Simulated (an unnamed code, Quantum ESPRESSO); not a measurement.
**Quantum ESPRESSO and the unnamed code on the carriers of NaMgI3 (invented, perovskite type)**

Wanted: the same band-edge quantities of NaMgI3 (invented, perovskite type) from two programs at one cell.

Calculated with Quantum ESPRESSO 7.5 and the unnamed code; DFT PBE, scalar-relativistic, plane waves, GBRV ultrasoft pseudopotentials, in the first sound run; inputs show where later runs differ.

### Step 1. The starting structure

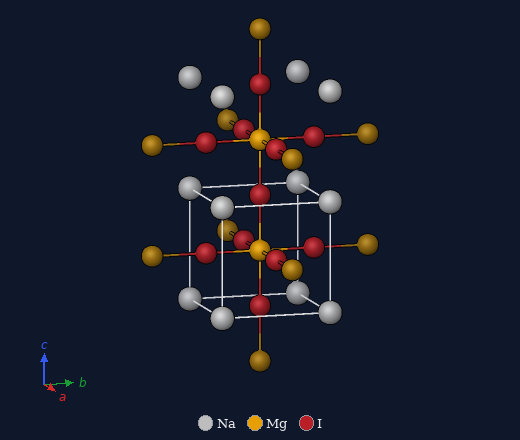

Start, viewed slightly off an axis; sodium light grey, magnesium orange, iodine red. 1×1×2 cells are drawn. Some periodic images of atoms are drawn too.

### Step 2. Ground state, Quantum ESPRESSO

The self-consistent density of the unstrained cell, on which its band runs build.

The input, scf.in:

```
&control
   calculation = 'scf'
   prefix = 'x'
   outdir = './tmp'
   pseudo_dir = './pseudo'
   tprnfor = .true.
   tstress = .true.
/
&system
   ibrav = 0
   nat = 5
   ntyp = 3
   ecutwfc = 45.0
   ecutrho = 270.0
   occupations = 'fixed'
   nbnd = 22
/
&electrons
   conv_thr = 1.0d-12
   mixing_beta = 0.7
   electron_maxstep = 100
/
ATOMIC_SPECIES
 Na     22.9898  Na.upf
 Mg     24.3050  Mg.upf
 I     126.9045  I.upf
CELL_PARAMETERS angstrom
     5.815176115    0.000000000    0.000000000
     0.000000000    5.815176115    0.000000000
     0.000000000    0.000000000    5.815176115
ATOMIC_POSITIONS crystal
 Na     0.000000000   0.000000000   0.000000000
 Mg     0.500000000   0.500000000   0.500000000
 I      0.500000000   0.500000000   0.000000000
 I      0.500000000   0.000000000   0.500000000
 I      0.000000000   0.500000000   0.500000000
K_POINTS automatic
 4 4 4 0 0 0
```

Launch:

```bash
> OMP_NUM_THREADS=1 mpirun -n 4 pw.x -nk 4 -in scf.in > scf.out
```

The log of the run:

```text
Program PWSCF v.7.5

     This program is part of the open-source Quantum ESPRESSO suite
     for quantum simulation of materials; please cite
         "P. Giannozzi et al., J. Phys.:Condens. Matter 21 395502 (2009);
         "P. Giannozzi et al., J. Phys.:Condens. Matter 29 465901 (2017);
         "P. Giannozzi et al., J. Chem. Phys. 152 154105 (2020);
     in publications or presentations arising from this work. More details at

     Message from routine setup:
     using ibrav=0 with symmetry is DISCOURAGED, use correct ibrav instead

     G-vector sticks info
     --------------------
     sticks:   dense  smooth     PW     G-vecs:    dense   smooth      PW
     Sum        2593    1741    497                99561    54339    8385

     Using Slab Decomposition

     bravais-lattice index     =            0
     lattice parameter (alat)  =      10.9891  a.u.
     unit-cell volume          =    1327.0437 (a.u.)^3
     number of atoms/cell      =            5
     number of atomic types    =            3
     number of electrons       =        40.00
     number of Kohn-Sham states=           22
     kinetic-energy cutoff     =      45.0000  Ry
     charge density cutoff     =     270.0000  Ry
     scf convergence threshold =      1.0E-12
     mixing beta               =       0.7000
     number of iterations used =            8  plain     mixing
     Exchange-correlation= SLA  PW   PBE  PBE
                           (   1   4   3   4   0   0   0)

     celldm(1)=  10.989090  celldm(2)=   0.000000  celldm(3)=   0.000000
     celldm(4)=   0.000000  celldm(5)=   0.000000  celldm(6)=   0.000000

     crystal axes: (cart. coord. in units of alat)
               a(1) = (   1.000000   0.000000   0.000000 )
               a(2) = (   0.000000   1.000000   0.000000 )
               a(3) = (   0.000000   0.000000   1.000000 )

     reciprocal axes: (cart. coord. in units 2 pi/alat)
               b(1) = (  1.000000  0.000000  0.000000 )
               b(2) = (  0.000000  1.000000  0.000000 )
               b(3) = (  0.000000  0.000000  1.000000 )

     PseudoPot. # 1 for Na read from file:
     ./pseudo/Na.upf
     Pseudo is Ultrasoft, Zval =  9.0
     Using radial grid of  819 points,  5 beta functions with:
                l(1) =   0
                l(2) =   0
                l(3) =   1
                l(4) =   1
                l(5) =   2
     Q(r) pseudized with  8 coefficients,  rinner =    1.250   1.250   1.250
                                                       1.250   1.250

     PseudoPot. # 2 for Mg read from file:
     ./pseudo/Mg.upf
     Pseudo is Ultrasoft, Zval = 10.0
     Using radial grid of  821 points,  7 beta functions with:
                l(1) =   0
                l(2) =   0
                l(3) =   0
                l(4) =   1
                l(5) =   1
                l(6) =   2
                l(7) =   2
     Q(r) pseudized with  8 coefficients,  rinner =    1.200   1.200   1.200
                                                       1.200   1.200

     PseudoPot. # 3 for I  read from file:
     ./pseudo/I.upf
     Pseudo is Ultrasoft + core correction, Zval =  7.0
     Using radial grid of  893 points,  6 beta functions with:
                l(1) =   0
                l(2) =   0
                l(3) =   1
                l(4) =   1
                l(5) =   2
                l(6) =   2
     Q(r) pseudized with  8 coefficients,  rinner =    1.500   1.500   1.500
                                                       1.500   1.500

     atomic species   valence    mass     pseudopotential
     Na                9.00    22.98980     Na( 1.00)
     Mg               10.00    24.30500     Mg( 1.00)
     I                 7.00   126.90450     I ( 1.00)

     48 Sym. Ops., with inversion, found

   Cartesian axes

     site n.     atom                  positions (alat units)
         1        Na     tau(   1) = (   0.0000000   0.0000000   0.0000000  )
         2        Mg     tau(   2) = (   0.5000000   0.5000000   0.5000000  )
         3        I      tau(   3) = (   0.5000000   0.5000000   0.0000000  )
         4        I      tau(   4) = (   0.5000000   0.0000000   0.5000000  )
         5        I      tau(   5) = (   0.0000000   0.5000000   0.5000000  )

     number of k points=    10
                       cart. coord. in units 2pi/alat
        k(    1) = (   0.0000000   0.0000000   0.0000000), wk =   0.0312500
        k(    2) = (   0.0000000   0.0000000   0.2500000), wk =   0.1875000
        k(    3) = (   0.0000000   0.0000000  -0.5000000), wk =   0.0937500
        k(    4) = (   0.0000000   0.2500000   0.2500000), wk =   0.3750000
        k(    5) = (   0.0000000   0.2500000  -0.5000000), wk =   0.3750000
        k(    6) = (   0.0000000  -0.5000000  -0.5000000), wk =   0.0937500
        k(    7) = (   0.2500000   0.2500000   0.2500000), wk =   0.2500000
        k(    8) = (   0.2500000   0.2500000  -0.5000000), wk =   0.3750000
        k(    9) = (   0.2500000  -0.5000000  -0.5000000), wk =   0.1875000
        k(   10) = (  -0.5000000  -0.5000000  -0.5000000), wk =   0.0312500

     Dense  grid:    99561 G-vectors     FFT dimensions: (  60,  60,  60)

     Smooth grid:    54339 G-vectors     FFT dimensions: (  48,  48,  48)

     Check: negative core charge=   -0.000002

     Initial potential from superposition of free atoms

     starting charge      39.6932, renormalised to      40.0000
     Starting wfcs are   22 randomized atomic wfcs

     per-process dynamical memory:    73.9 Mb

     Self-consistent Calculation

     iteration #  1     ecut=    45.00 Ry     beta= 0.70
     Davidson diagonalization with overlap
     ethr =  1.00E-02,  avg # of iterations =  2.6

     Threshold (ethr) on eigenvalues was too large:
     Diagonalizing with lowered threshold

     Davidson diagonalization with overlap
     ethr =  3.89E-04,  avg # of iterations =  1.9

     total energy              =    -417.93526675 Ry
     estimated scf accuracy    <       0.14172545 Ry

     iteration #  2     ecut=    45.00 Ry     beta= 0.70
     Davidson diagonalization with overlap
     ethr =  3.54E-04,  avg # of iterations =  2.0

     total energy              =    -417.96782536 Ry
     estimated scf accuracy    <       0.01477325 Ry

     iteration #  3     ecut=    45.00 Ry     beta= 0.70
     Davidson diagonalization with overlap
     ethr =  3.69E-05,  avg # of iterations =  2.7

     total energy              =    -417.96972023 Ry
     estimated scf accuracy    <       0.00057804 Ry

     iteration #  4     ecut=    45.00 Ry     beta= 0.70
     Davidson diagonalization with overlap
     ethr =  1.45E-06,  avg # of iterations =  4.7

     total energy              =    -417.96982449 Ry
     estimated scf accuracy    <       0.00005267 Ry

     iteration #  5     ecut=    45.00 Ry     beta= 0.70
     Davidson diagonalization with overlap
     ethr =  1.32E-07,  avg # of iterations =  3.4

     total energy              =    -417.96984036 Ry
     estimated scf accuracy    <       0.00000085 Ry

     iteration #  6     ecut=    45.00 Ry     beta= 0.70
     Davidson diagonalization with overlap
     ethr =  2.13E-09,  avg # of iterations =  7.0

     total energy              =    -417.96984195 Ry
     estimated scf accuracy    <       0.00000107 Ry

     iteration #  7     ecut=    45.00 Ry     beta= 0.70
     Davidson diagonalization with overlap
     ethr =  2.13E-09,  avg # of iterations =  2.0

     total energy              =    -417.96984210 Ry
     estimated scf accuracy    <       0.00000002 Ry

     iteration #  8     ecut=    45.00 Ry     beta= 0.70
     Davidson diagonalization with overlap
     ethr =  6.23E-11,  avg # of iterations =  3.8

     total energy              =    -417.96984212 Ry
     estimated scf accuracy    <          3.8E-09 Ry

     iteration #  9     ecut=    45.00 Ry     beta= 0.70
     Davidson diagonalization with overlap
     ethr =  9.54E-12,  avg # of iterations =  3.2

     total energy              =    -417.96984212 Ry
     estimated scf accuracy    <          1.7E-11 Ry

     iteration # 10     ecut=    45.00 Ry     beta= 0.70
     Davidson diagonalization with overlap
     ethr =  1.00E-13,  avg # of iterations =  7.7

     total energy              =    -417.96984212 Ry
     estimated scf accuracy    <          3.3E-12 Ry

     iteration # 11     ecut=    45.00 Ry     beta= 0.70
     Davidson diagonalization with overlap
     ethr =  1.00E-13,  avg # of iterations =  1.0

     End of self-consistent calculation

          k = 0.0000 0.0000 0.0000 (  6763 PWs)   bands (ev):

   -73.7862 -50.4372 -40.5476 -40.5476 -40.5476 -22.3356 -22.3356 -22.3356
    -9.7858  -8.9661  -8.9661  -0.9235  -0.9235  -0.9235   1.3506   1.3506
     1.3506   1.6530   1.6530   1.6530   3.3684   4.6017

          k = 0.0000 0.0000 0.2500 (  6807 PWs)   bands (ev):

   -73.7862 -50.4372 -40.5476 -40.5476 -40.5476 -22.3356 -22.3356 -22.3356
    -9.6916  -9.0755  -8.9629  -0.8317  -0.8032  -0.8032   0.9520   1.1511
     1.1511   1.2363   1.5661   1.5661   4.2154   5.3358

          k = 0.0000 0.0000-0.5000 (  6816 PWs)   bands (ev):

   -73.7862 -50.4372 -40.5476 -40.5476 -40.5476 -22.3356 -22.3356 -22.3356
    -9.5394  -9.2429  -8.9597  -0.6546  -0.6498  -0.6498   0.3662   0.8675
     0.8675   1.1302   1.5502   1.5502   5.5514   5.9561

          k = 0.0000 0.2500 0.2500 (  6767 PWs)   bands (ev):

   -73.7862 -50.4372 -40.5476 -40.5476 -40.5476 -22.3356 -22.3356 -22.3356
    -9.6031  -9.1039  -9.0251  -1.2943  -0.6771  -0.1598   0.3150   1.0382
     1.1125   1.3215   1.3587   1.7433   4.7529   5.7883

          k = 0.0000 0.2500-0.5000 (  6754 PWs)   bands (ev):

   -73.7862 -50.4372 -40.5476 -40.5476 -40.5476 -22.3356 -22.3356 -22.3356
    -9.4545  -9.2370  -9.0428  -1.4435  -0.5129  -0.0448   0.2973   0.7623
     0.8866   1.2445   1.3598   1.7809   5.9717   6.0300

          k = 0.0000-0.5000-0.5000 (  6784 PWs)   bands (ev):

   -73.7862 -50.4372 -40.5476 -40.5476 -40.5476 -22.3356 -22.3356 -22.3356
    -9.2646  -9.2311  -9.2311  -1.7362  -0.3261  -0.3106   0.7760   0.7760
     0.9061   0.9061   1.1632   2.1755   6.0631   7.2807

          k = 0.2500 0.2500 0.2500 (  6746 PWs)   bands (ev):

   -73.7862 -50.4372 -40.5476 -40.5476 -40.5476 -22.3356 -22.3356 -22.3356
    -9.5241  -9.0994  -9.0994  -1.7492  -0.0795  -0.0795   0.2228   0.5892
     0.5892   1.7314   1.7620   1.7620   5.1129   5.8248

          k = 0.2500 0.2500-0.5000 (  6754 PWs)   bands (ev):

   -73.7862 -50.4372 -40.5476 -40.5476 -40.5476 -22.3356 -22.3356 -22.3356
    -9.3878  -9.2313  -9.0950  -1.9869  -0.0642   0.1232   0.1822   0.2144
     0.9083   1.6253   1.7635   1.8691   5.6076   6.1724

          k = 0.2500-0.5000-0.5000 (  6784 PWs)   bands (ev):

   -73.7862 -50.4372 -40.5476 -40.5476 -40.5476 -22.3356 -22.3356 -22.3356
    -9.2426  -9.2256  -9.2256  -2.2973  -0.2657   0.0723   0.0723   0.5028
     1.1706   1.7455   1.7455   2.1824   5.2635   7.0861

          k =-0.5000-0.5000-0.5000 (  6776 PWs)   bands (ev):

   -73.7862 -50.4372 -40.5476 -40.5476 -40.5476 -22.3356 -22.3356 -22.3356
    -9.2202  -9.2202  -9.2202  -2.6470  -0.2186  -0.2186  -0.2186   1.1780
     1.1780   2.1895   2.1895   2.1895   4.8052   6.6173

     highest occupied, lowest unoccupied level (ev):     2.1895    3.3684

!    total energy              =    -417.96984212 Ry
     estimated scf accuracy    <          8.5E-13 Ry

     The total energy is the sum of the following terms:
     one-electron contribution =    -221.34876028 Ry
     hartree contribution      =     117.03205211 Ry
     xc contribution           =    -176.54186683 Ry
     ewald contribution        =    -137.11126713 Ry

     convergence has been achieved in  11 iterations

     Forces acting on atoms (cartesian axes, Ry/au):

     atom    1 type  1   force =     0.00000000    0.00000000    0.00000000
     atom    2 type  2   force =     0.00000000    0.00000000    0.00000000
     atom    3 type  3   force =     0.00000000    0.00000000    0.00000000
     atom    4 type  3   force =     0.00000000    0.00000000    0.00000000
     atom    5 type  3   force =     0.00000000    0.00000000    0.00000000

     Total force =     0.000000     Total SCF correction =     0.000000

     Computing stress (Cartesian axis) and pressure

          total   stress  (Ry/bohr**3)                   (kbar)     P=        0.00
   0.00000002   0.00000000   0.00000000            0.00        0.00        0.00
   0.00000000   0.00000002   0.00000000            0.00        0.00        0.00
   0.00000000   0.00000000   0.00000002            0.00        0.00        0.00

     Writing all to output data dir ./tmp/x.save/ :
     XML data file, charge density, pseudopotentials, collected wavefunctions

   JOB DONE.
```

Run time: 28 s. Hardware: 4 MPI ranks of Intel Xeon Platinum 8488C (Sapphire Rapids), shared host; peak memory 0.2 GiB.

Numbers from this step:

| Quantity | Value |
| --- | --- |
| free energy | -5686.7694 eV |
| energy per atom | -1137.3539 eV |
| volume per atom | 39.33 Å³ |
| pressure | 0 GPa |
| gap on the ground-state mesh | 1.179 eV |

At this level the gap is 1.18 eV on the k-mesh of the self-consistent run, which can miss the band edges.

[end of part 1 of 6]

[Launcher and loader lines and one remark on files are left out of these logs.]

[Logs are printed without paths, hosts, clocks, repeated set-up lines and the standing remarks that a program may print on its own settings, such as how far it seeks lower states.]

[Hosts, paths, dates, database ids (printed as entryN), source tags and the programs' standing remarks are cut or masked in the printed files.]
